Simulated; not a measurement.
Run report: C2H7B, molecular dynamics (part 1 of 5)

System: C2H7B.
Method: RKS B3LYP/def2-mTZVP.

It belongs to a series of runs on one base structure; here: dynamics from the highest image of the converged band. Figures and captions count atoms from 1; the log counts them from 0 in places.

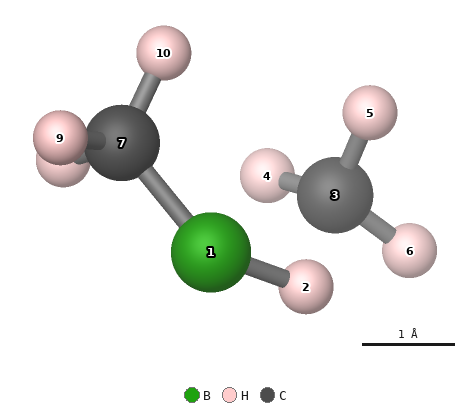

Fig. 1: The starting structure (ball-and-stick view, seen at a tilt; atoms are numbered from 1 in the order of the input). Bond lengths as drawn: B–C 1.55 Å, B–H 1.27 Å and C–H 1.09 to 1.10 Å.

### Input
```yaml
crystal:
  periodic: [false, false, false]
  atoms:
    - { symbol: B, position_ang: [-0.421524, 0.462168, 0.640967] }
    - { symbol: H, position_ang: [0.772991, 0.439308, 1.059464] }
    - { symbol: C, position_ang: [1.579044, -0.050279, 0.013492] }
    - { symbol: H, position_ang: [1.37235, -1.055147, -0.344253] }
    - { symbol: H, position_ang: [1.678778, 0.668385, -0.796199] }
    - { symbol: H, position_ang: [2.457214, -0.036723, 0.657847] }
    - { symbol: C, position_ang: [-1.142329, 0.012509, -0.652321] }
    - { symbol: H, position_ang: [-1.218037, -1.085206, -0.615632] }
    - { symbol: H, position_ang: [-2.165241, 0.388894, -0.696186] }
    - { symbol: H, position_ang: [-0.636845, 0.255991, -1.592981] }
basis:
  gaussian: { orbitals: def2-mTZVP }
hamiltonian:
  xc: b3lyp
md:
  timestep: 0.5
  n_steps: 200
  ensemble: nve
  temperature: 300.0
  initial_velocities: maxwell_boltzmann
  seed: 6515
```

Command:
```bash
dft run input.yaml --threads 1 --pin off --max-ram 2048MiB --backend cpu --events-out ev --progress --plain --runs-dir out
```

### The program's output
```
Engine: dft, aarch64-unknown-linux-gnu
Functional definition: B3LYP
  parameter a0 = 0.2
  parameter ax = 0.72
  parameter ac = 0.81
  exchange = (1 - a0 - ax)*slater_x + ax*b88_x + a0*exact_x
  correlation = (1 - ac)*vwn_rpa_c + ac*lyp_c
824 factors; integrals over basis functions are off by at most 6.1e-4 eV
mean field evaluation 1: about -2849.5020 eV, gradient 7.2e1 eV
mean field evaluation 2: about -2839.0743 eV, gradient 8.7e1 eV
mean field evaluation 4: about -2861.1620 eV, gradient 9.7e0 eV
mean field evaluation 8: about -2861.4317 eV, gradient 8.0e-2 eV
mean field -2861.43166781 eV, -105.1556742440 hartree, gradient 1.5e-5 eV, S^2 0.000000; 0 other end points of the search recorded, 0 dependent functions left out
the calculation of the forces begins
reference -2861.43192789 eV, -105.1556838018 hartree; 12, 12 occupied and 66, 66 virtual orbitals, 824 factors
md step     0: t =     0.00 fs  T =   300.0 K  F+E_penalty+E_count = -2861.43166781 eV  E_kin = 0.310224 eV  conserved = -2861.12144381 eV  (25 SCF iters)
these checks for a lower state are left out or cut short: starts, cluster_reference, orbital_swaps, neighbouring_geometries, increment
824 factors; integrals over basis functions are off by at most 6.1e-4 eV
mean field evaluation 16: about -2861.4164 eV, gradient 1.3e0 eV
mean field -2861.42228290 eV, -105.1553293550 hartree, gradient 2.5e-5 eV, S^2 0.000000; 0 other end points of the search recorded, 0 dependent functions left out
the calculation of the forces begins
reference -2861.42254338 eV, -105.1553389273 hartree; 12, 12 occupied and 66, 66 virtual orbitals, 824 factors
md step     1: t =     0.50 fs  T =   291.1 K  F+E_penalty+E_count = -2861.42228290 eV  E_kin = 0.301059 eV  conserved = -2861.12122342 eV  (25 SCF iters)
[... from here on the SCF iterations and repeated set-up lines of each step are left out, up to the last step ...]
md step     2: t =     1.00 fs  T =   267.9 K  F+E_penalty+E_count = -2861.39767131 eV  E_kin = 0.276982 eV  conserved = -2861.12068918 eV  (25 SCF iters)
md step     3: t =     1.50 fs  T =   238.0 K  F+E_penalty+E_count = -2861.36611281 eV  E_kin = 0.246102 eV  conserved = -2861.12001109 eV  (26 SCF iters)
md step     4: t =     2.00 fs  T =   211.5 K  F+E_penalty+E_count = -2861.33814199 eV  E_kin = 0.218728 eV  conserved = -2861.11941361 eV  (25 SCF iters)
md step     5: t =     2.50 fs  T =   197.2 K  F+E_penalty+E_count = -2861.32305167 eV  E_kin = 0.203959 eV  conserved = -2861.11909266 eV  (25 SCF iters)
md step     6: t =     3.00 fs  T =   199.9 K  F+E_penalty+E_count = -2861.32586740 eV  E_kin = 0.206739 eV  conserved = -2861.11912795 eV  (25 SCF iters)
md step     7: t =     3.50 fs  T =   219.2 K  F+E_penalty+E_count = -2861.34609984 eV  E_kin = 0.226647 eV  conserved = -2861.11945281 eV  (25 SCF iters)
md step     8: t =     4.00 fs  T =   250.3 K  F+E_penalty+E_count = -2861.37872596 eV  E_kin = 0.258821 eV  conserved = -2861.11990476 eV  (25 SCF iters)
md step     9: t =     4.50 fs  T =   286.6 K  F+E_penalty+E_count = -2861.41667834 eV  E_kin = 0.296369 eV  conserved = -2861.12030889 eV  (25 SCF iters)
md step    10: t =     5.00 fs  T =   322.1 K  F+E_penalty+E_count = -2861.45361101 eV  E_kin = 0.333080 eV  conserved = -2861.12053141 eV  (25 SCF iters)
md step    11: t =     5.50 fs  T =   353.5 K  F+E_penalty+E_count = -2861.48608665 eV  E_kin = 0.365596 eV  conserved = -2861.12049032 eV  (26 SCF iters)
md step    12: t =     6.00 fs  T =   381.8 K  F+E_penalty+E_count = -2861.51493251 eV  E_kin = 0.394777 eV  conserved = -2861.12015509 eV  (26 SCF iters)
md step    13: t =     6.50 fs  T =   412.1 K  F+E_penalty+E_count = -2861.54570193 eV  E_kin = 0.426138 eV  conserved = -2861.11956436 eV  (26 SCF iters)
md step    14: t =     7.00 fs  T =   453.7 K  F+E_penalty+E_count = -2861.58797716 eV  E_kin = 0.469125 eV  conserved = -2861.11885217 eV  (26 SCF iters)
md step    15: t =     7.50 fs  T =   517.3 K  F+E_penalty+E_count = -2861.65319143 eV  E_kin = 0.534952 eV  conserved = -2861.11823961 eV  (25 SCF iters)
md step    16: t =     8.00 fs  T =   612.4 K  F+E_penalty+E_count = -2861.75119611 eV  E_kin = 0.633238 eV  conserved = -2861.11795820 eV  (26 SCF iters)
md step    17: t =     8.50 fs  T =   743.3 K  F+E_penalty+E_count = -2861.88676985 eV  E_kin = 0.768635 eV  conserved = -2861.11813514 eV  (25 SCF iters)
md step    18: t =     9.00 fs  T =   908.1 K  F+E_penalty+E_count = -2862.05776690 eV  E_kin = 0.939041 eV  conserved = -2861.11872541 eV  (25 SCF iters)
md step    19: t =     9.50 fs  T =  1098.9 K  F+E_penalty+E_count = -2862.25589255 eV  E_kin = 1.136346 eV  conserved = -2861.11954627 eV  (27 SCF iters)
md step    20: t =    10.00 fs  T =  1304.8 K  F+E_penalty+E_count = -2862.46959725 eV  E_kin = 1.349217 eV  conserved = -2861.12038020 eV  (26 SCF iters)
md step    21: t =    10.50 fs  T =  1514.9 K  F+E_penalty+E_count = -2862.68754571 eV  E_kin = 1.566478 eV  conserved = -2861.12106742 eV  (26 SCF iters)
md step    22: t =    11.00 fs  T =  1721.0 K  F+E_penalty+E_count = -2862.90120335 eV  E_kin = 1.779657 eV  conserved = -2861.12154618 eV  (25 SCF iters)
md step    23: t =    11.50 fs  T =  1918.6 K  F+E_penalty+E_count = -2863.10582067 eV  E_kin = 1.983969 eV  conserved = -2861.12185204 eV  (26 SCF iters)
md step    24: t =    12.00 fs  T =  2105.9 K  F+E_penalty+E_count = -2863.29977761 eV  E_kin = 2.177687 eV  conserved = -2861.12209017 eV  (25 SCF iters)
md step    25: t =    12.50 fs  T =  2282.5 K  F+E_penalty+E_count = -2863.48272182 eV  E_kin = 2.360333 eV  conserved = -2861.12238881 eV  (25 SCF iters)
md step    26: t =    13.00 fs  T =  2447.1 K  F+E_penalty+E_count = -2863.65332796 eV  E_kin = 2.530500 eV  conserved = -2861.12282761 eV  (24 SCF iters)
md step    27: t =    13.50 fs  T =  2596.0 K  F+E_penalty+E_count = -2863.80781030 eV  E_kin = 2.684425 eV  conserved = -2861.12338577 eV  (24 SCF iters)
md step    28: t =    14.00 fs  T =  2723.2 K  F+E_penalty+E_count = -2863.93998415 eV  E_kin = 2.816024 eV  conserved = -2861.12396037 eV  (24 SCF iters)
md step    29: t =    14.50 fs  T =  2822.1 K  F+E_penalty+E_count = -2864.04269791 eV  E_kin = 2.918272 eV  conserved = -2861.12442611 eV  (24 SCF iters)
md step    30: t =    15.00 fs  T =  2886.7 K  F+E_penalty+E_count = -2864.10972790 eV  E_kin = 2.985028 eV  conserved = -2861.12469962 eV  (23 SCF iters)
md step    31: t =    15.50 fs  T =  2913.2 K  F+E_penalty+E_count = -2864.13721745 eV  E_kin = 3.012469 eV  conserved = -2861.12474856 eV  (24 SCF iters)
md step    32: t =    16.00 fs  T =  2901.0 K  F+E_penalty+E_count = -2864.12441898 eV  E_kin = 2.999852 eV  conserved = -2861.12456727 eV  (24 SCF iters)
md step    33: t =    16.50 fs  T =  2852.6 K  F+E_penalty+E_count = -2864.07400893 eV  E_kin = 2.949853 eV  conserved = -2861.12415582 eV  (24 SCF iters)
md step    34: t =    17.00 fs  T =  2774.2 K  F+E_penalty+E_count = -2863.99223116 eV  E_kin = 2.868704 eV  conserved = -2861.12352689 eV  (24 SCF iters)
md step    35: t =    17.50 fs  T =  2674.8 K  F+E_penalty+E_count = -2863.88872053 eV  E_kin = 2.765975 eV  conserved = -2861.12274527 eV  (24 SCF iters)
md step    36: t =    18.00 fs  T =  2566.1 K  F+E_penalty+E_count = -2863.77546054 eV  E_kin = 2.653503 eV  conserved = -2861.12195730 eV  (24 SCF iters)
md step    37: t =    18.50 fs  T =  2459.3 K  F+E_penalty+E_count = -2863.66450286 eV  E_kin = 2.543137 eV  conserved = -2861.12136584 eV  (24 SCF iters)
md step    38: t =    19.00 fs  T =  2363.2 K  F+E_penalty+E_count = -2863.56488019 eV  E_kin = 2.443737 eV  conserved = -2861.12114323 eV  (24 SCF iters)
md step    39: t =    19.50 fs  T =  2281.0 K  F+E_penalty+E_count = -2863.48004100 eV  E_kin = 2.358710 eV  conserved = -2861.12133069 eV  (25 SCF iters)
md step    40: t =    20.00 fs  T =  2210.2 K  F+E_penalty+E_count = -2863.40728078 eV  E_kin = 2.285477 eV  conserved = -2861.12180423 eV  (24 SCF iters)
md step    41: t =    20.50 fs  T =  2144.3 K  F+E_penalty+E_count = -2863.33966707 eV  E_kin = 2.217334 eV  conserved = -2861.12233274 eV  (24 SCF iters)
md step    42: t =    21.00 fs  T =  2076.2 K  F+E_penalty+E_count = -2863.26960934 eV  E_kin = 2.146932 eV  conserved = -2861.12267745 eV  (26 SCF iters)
md step    43: t =    21.50 fs  T =  2001.7 K  F+E_penalty+E_count = -2863.19257211 eV  E_kin = 2.069901 eV  conserved = -2861.12267110 eV  (25 SCF iters)
md step    44: t =    22.00 fs  T =  1921.9 K  F+E_penalty+E_count = -2863.10968540 eV  E_kin = 1.987427 eV  conserved = -2861.12225791 eV  (24 SCF iters)
md step    45: t =    22.50 fs  T =  1844.2 K  F+E_penalty+E_count = -2863.02857090 eV  E_kin = 1.907056 eV  conserved = -2861.12151527 eV  (24 SCF iters)
md step    46: t =    23.00 fs  T =  1780.7 K  F+E_penalty+E_count = -2862.96202671 eV  E_kin = 1.841357 eV  conserved = -2861.12066947 eV  (23 SCF iters)
md step    47: t =    23.50 fs  T =  1744.9 K  F+E_penalty+E_count = -2862.92442888 eV  E_kin = 1.804355 eV  conserved = -2861.12007358 eV  (24 SCF iters)
md step    48: t =    24.00 fs  T =  1746.7 K  F+E_penalty+E_count = -2862.92631551 eV  E_kin = 1.806188 eV  conserved = -2861.12012707 eV  (24 SCF iters)
md step    49: t =    24.50 fs  T =  1786.4 K  F+E_penalty+E_count = -2862.96847074 eV  E_kin = 1.847294 eV  conserved = -2861.12117678 eV  (24 SCF iters)
md step    50: t =    25.00 fs  T =  1850.6 K  F+E_penalty+E_count = -2863.03710223 eV  E_kin = 1.913646 eV  conserved = -2861.12345623 eV  (24 SCF iters)
md step    51: t =    25.50 fs  T =  1909.2 K  F+E_penalty+E_count = -2863.10123684 eV  E_kin = 1.974236 eV  conserved = -2861.12700036 eV  (24 SCF iters)
md step    52: t =    26.00 fs  T =  1917.6 K  F+E_penalty+E_count = -2863.11414121 eV  E_kin = 1.982917 eV  conserved = -2861.13122439 eV  (25 SCF iters)
md step    53: t =    26.50 fs  T =  1829.1 K  F+E_penalty+E_count = -2863.02535898 eV  E_kin = 1.891425 eV  conserved = -2861.13393420 eV  (25 SCF iters)
md step    54: t =    27.00 fs  T =  1630.2 K  F+E_penalty+E_count = -2862.81651495 eV  E_kin = 1.685802 eV  conserved = -2861.13071289 eV  (25 SCF iters)
md step    55: t =    27.50 fs  T =  1396.8 K  F+E_penalty+E_count = -2862.56299214 eV  E_kin = 1.444381 eV  conserved = -2861.11861100 eV  (25 SCF iters)
md step    56: t =    28.00 fs  T =  1309.5 K  F+E_penalty+E_count = -2862.45978869 eV  E_kin = 1.354163 eV  conserved = -2861.10562619 eV  (24 SCF iters)
md step    57: t =    28.50 fs  T =  1533.9 K  F+E_penalty+E_count = -2862.69398631 eV  E_kin = 1.586227 eV  conserved = -2861.10775956 eV  (26 SCF iters)
md step    58: t =    29.00 fs  T =  2039.8 K  F+E_penalty+E_count = -2863.23362898 eV  E_kin = 2.109366 eV  conserved = -2861.12426335 eV  (25 SCF iters)
md step    59: t =    29.50 fs  T =  2614.2 K  F+E_penalty+E_count = -2863.84127758 eV  E_kin = 2.703258 eV  conserved = -2861.13801925 eV  (25 SCF iters)
md step    60: t =    30.00 fs  T =  3055.3 K  F+E_penalty+E_count = -2864.30066228 eV  E_kin = 3.159436 eV  conserved = -2861.14122620 eV  (24 SCF iters)
md step    61: t =    30.50 fs  T =  3287.4 K  F+E_penalty+E_count = -2864.53729492 eV  E_kin = 3.399397 eV  conserved = -2861.13789830 eV  (24 SCF iters)
md step    62: t =    31.00 fs  T =  3329.8 K  F+E_penalty+E_count = -2864.57643495 eV  E_kin = 3.443277 eV  conserved = -2861.13315817 eV  (24 SCF iters)
md step    63: t =    31.50 fs  T =  3232.9 K  F+E_penalty+E_count = -2864.47233041 eV  E_kin = 3.343056 eV  conserved = -2861.12927413 eV  (23 SCF iters)
md step    64: t =    32.00 fs  T =  3042.7 K  F+E_penalty+E_count = -2864.27290954 eV  E_kin = 3.146394 eV  conserved = -2861.12651525 eV  (24 SCF iters)
md step    65: t =    32.50 fs  T =  2793.6 K  F+E_penalty+E_count = -2864.01329866 eV  E_kin = 2.888807 eV  conserved = -2861.12449141 eV  (23 SCF iters)
md step    66: t =    33.00 fs  T =  2511.8 K  F+E_penalty+E_count = -2863.72016584 eV  E_kin = 2.597383 eV  conserved = -2861.12278328 eV  (23 SCF iters)
md step    67: t =    33.50 fs  T =  2220.2 K  F+E_penalty+E_count = -2863.41705425 eV  E_kin = 2.295881 eV  conserved = -2861.12117367 eV  (25 SCF iters)
md step    68: t =    34.00 fs  T =  1941.1 K  F+E_penalty+E_count = -2863.12694448 eV  E_kin = 2.007238 eV  conserved = -2861.11970641 eV  (24 SCF iters)
md step    69: t =    34.50 fs  T =  1694.7 K  F+E_penalty+E_count = -2862.87111808 eV  E_kin = 1.752503 eV  conserved = -2861.11861490 eV  (25 SCF iters)
md step    70: t =    35.00 fs  T =  1496.2 K  F+E_penalty+E_count = -2862.66535334 eV  E_kin = 1.547209 eV  conserved = -2861.11814477 eV  (25 SCF iters)
md step    71: t =    35.50 fs  T =  1351.7 K  F+E_penalty+E_count = -2862.51613491 eV  E_kin = 1.397790 eV  conserved = -2861.11834460 eV  (25 SCF iters)
md step    72: t =    36.00 fs  T =  1258.0 K  F+E_penalty+E_count = -2862.41986619 eV  E_kin = 1.300863 eV  conserved = -2861.11900339 eV  (25 SCF iters)
md step    73: t =    36.50 fs  T =  1205.1 K  F+E_penalty+E_count = -2862.36594905 eV  E_kin = 1.246164 eV  conserved = -2861.11978546 eV  (25 SCF iters)
md step    74: t =    37.00 fs  T =  1181.1 K  F+E_penalty+E_count = -2862.34180134 eV  E_kin = 1.221385 eV  conserved = -2861.12041658 eV  (25 SCF iters)
md step    75: t =    37.50 fs  T =  1176.3 K  F+E_penalty+E_count = -2862.33710554 eV  E_kin = 1.216340 eV  conserved = -2861.12076508 eV  (25 SCF iters)
md step    76: t =    38.00 fs  T =  1184.8 K  F+E_penalty+E_count = -2862.34598921 eV  E_kin = 1.225177 eV  conserved = -2861.12081174 eV  (24 SCF iters)
md step    77: t =    38.50 fs  T =  1205.8 K  F+E_penalty+E_count = -2862.36744791 eV  E_kin = 1.246854 eV  conserved = -2861.12059390 eV  (25 SCF iters)
md step    78: t =    39.00 fs  T =  1242.3 K  F+E_penalty+E_count = -2862.40477617 eV  E_kin = 1.284592 eV  conserved = -2861.12018446 eV  (25 SCF iters)
md step    79: t =    39.50 fs  T =  1300.3 K  F+E_penalty+E_count = -2862.46434935 eV  E_kin = 1.344650 eV  conserved = -2861.11969934 eV  (25 SCF iters)
md step    80: t =    40.00 fs  T =  1387.2 K  F+E_penalty+E_count = -2862.55372507 eV  E_kin = 1.434435 eV  conserved = -2861.11929048 eV  (23 SCF iters)
md step    81: t =    40.50 fs  T =  1508.7 K  F+E_penalty+E_count = -2862.67924224 eV  E_kin = 1.560144 eV  conserved = -2861.11909827 eV  (24 SCF iters)
md step    82: t =    41.00 fs  T =  1667.8 K  F+E_penalty+E_count = -2862.84385884 eV  E_kin = 1.724672 eV  conserved = -2861.11918658 eV  (24 SCF iters)
md step    83: t =    41.50 fs  T =  1863.2 K  F+E_penalty+E_count = -2863.04617454 eV  E_kin = 1.926654 eV  conserved = -2861.11952031 eV  (24 SCF iters)
md step    84: t =    42.00 fs  T =  2089.7 K  F+E_penalty+E_count = -2863.28097315 eV  E_kin = 2.160962 eV  conserved = -2861.12001083 eV  (26 SCF iters)
md step    85: t =    42.50 fs  T =  2340.3 K  F+E_penalty+E_count = -2863.54063156 eV  E_kin = 2.420032 eV  conserved = -2861.12059994 eV  (23 SCF iters)
md step    86: t =    43.00 fs  T =  2606.0 K  F+E_penalty+E_count = -2863.81616468 eV  E_kin = 2.694822 eV  conserved = -2861.12134300 eV  (24 SCF iters)
md step    87: t =    43.50 fs  T =  2876.2 K  F+E_penalty+E_count = -2864.09671347 eV  E_kin = 2.974241 eV  conserved = -2861.12247214 eV  (24 SCF iters)
md step    88: t =    44.00 fs  T =  3135.2 K  F+E_penalty+E_count = -2864.36653098 eV  E_kin = 3.242038 eV  conserved = -2861.12449292 eV  (24 SCF iters)
md step    89: t =    44.50 fs  T =  3355.7 K  F+E_penalty+E_count = -2864.59834734 eV  E_kin = 3.470061 eV  conserved = -2861.12828610 eV  (24 SCF iters)
md step    90: t =    45.00 fs  T =  3488.3 K  F+E_penalty+E_count = -2864.74220947 eV  E_kin = 3.607186 eV  conserved = -2861.13502338 eV  (23 SCF iters)
md step    91: t =    45.50 fs  T =  3450.2 K  F+E_penalty+E_count = -2864.71279501 eV  E_kin = 3.567746 eV  conserved = -2861.14504913 eV  (24 SCF iters)
md step    92: t =    46.00 fs  T =  3133.8 K  F+E_penalty+E_count = -2864.39462468 eV  E_kin = 3.240557 eV  conserved = -2861.15406727 eV  (24 SCF iters)
md step    93: t =    46.50 fs  T =  2488.4 K  F+E_penalty+E_count = -2863.72086960 eV  E_kin = 2.573217 eV  conserved = -2861.14765238 eV  (24 SCF iters)
md step    94: t =    47.00 fs  T =  1707.8 K  F+E_penalty+E_count = -2862.87886650 eV  E_kin = 1.765988 eV  conserved = -2861.11287885 eV  (25 SCF iters)
md step    95: t =    47.50 fs  T =  1294.1 K  F+E_penalty+E_count = -2862.42180236 eV  E_kin = 1.338224 eV  conserved = -2861.08357820 eV  (25 SCF iters)
md step    96: t =    48.00 fs  T =  1593.9 K  F+E_penalty+E_count = -2862.75585735 eV  E_kin = 1.648193 eV  conserved = -2861.10766476 eV  (24 SCF iters)
md step    97: t =    48.50 fs  T =  2322.1 K  F+E_penalty+E_count = -2863.54769512 eV  E_kin = 2.401223 eV  conserved = -2861.14647251 eV  (25 SCF iters)
md step    98: t =    49.00 fs  T =  2942.3 K  F+E_penalty+E_count = -2864.19952786 eV  E_kin = 3.042564 eV  conserved = -2861.15696357 eV  (24 SCF iters)
md step    99: t =    49.50 fs  T =  3207.4 K  F+E_penalty+E_count = -2864.46484547 eV  E_kin = 3.316688 eV  conserved = -2861.14815773 eV  (24 SCF iters)
md step   100: t =    50.00 fs  T =  3157.0 K  F+E_penalty+E_count = -2864.40103018 eV  E_kin = 3.264562 eV  conserved = -2861.13646820 eV  (24 SCF iters)
md step   101: t =    50.50 fs  T =  2916.7 K  F+E_penalty+E_count = -2864.14401117 eV  E_kin = 3.016112 eV  conserved = -2861.12789904 eV  (24 SCF iters)
md step   102: t =    51.00 fs  T =  2593.4 K  F+E_penalty+E_count = -2863.80456354 eV  E_kin = 2.681812 eV  conserved = -2861.12275184 eV  (24 SCF iters)
md step   103: t =    51.50 fs  T =  2255.3 K  F+E_penalty+E_count = -2863.45214126 eV  E_kin = 2.332135 eV  conserved = -2861.12000613 eV  (24 SCF iters)
md step   104: t =    52.00 fs  T =  1939.6 K  F+E_penalty+E_count = -2863.12442885 eV  E_kin = 2.005670 eV  conserved = -2861.11875921 eV  (25 SCF iters)
md step   105: t =    52.50 fs  T =  1663.3 K  F+E_penalty+E_count = -2862.83840922 eV  E_kin = 1.720000 eV  conserved = -2861.11840900 eV  (25 SCF iters)
md step   106: t =    53.00 fs  T =  1431.0 K  F+E_penalty+E_count = -2862.59834590 eV  E_kin = 1.479782 eV  conserved = -2861.11856376 eV  (26 SCF iters)
md step   107: t =    53.50 fs  T =  1240.1 K  F+E_penalty+E_count = -2862.40126517 eV  E_kin = 1.282314 eV  conserved = -2861.11895090 eV  (23 SCF iters)
md step   108: t =    54.00 fs  T =  1084.5 K  F+E_penalty+E_count = -2862.24088455 eV  E_kin = 1.121504 eV  conserved = -2861.11938017 eV  (24 SCF iters)
md step   109: t =    54.50 fs  T =   958.1 K  F+E_penalty+E_count = -2862.11047256 eV  E_kin = 0.990760 eV  conserved = -2861.11971267 eV  (25 SCF iters)
md step   110: t =    55.00 fs  T =   856.0 K  F+E_penalty+E_count = -2862.00498056 eV  E_kin = 0.885135 eV  conserved = -2861.11984512 eV  (25 SCF iters)
md step   111: t =    55.50 fs  T =   776.4 K  F+E_penalty+E_count = -2861.92261894 eV  E_kin = 0.802903 eV  conserved = -2861.11971603 eV  (25 SCF iters)
md step   112: t =    56.00 fs  T =   721.8 K  F+E_penalty+E_count = -2861.86573086 eV  E_kin = 0.746393 eV  conserved = -2861.11933835 eV  (25 SCF iters)
```

Timing: the B3LYP/def2-mTZVP dynamics run behind this (10 atoms in its input) took 8.3 min of wall time on one thread of Arm Neoverse V1, with a peak memory of 0.13 GiB. The host was shared with other jobs. The program was a development build.
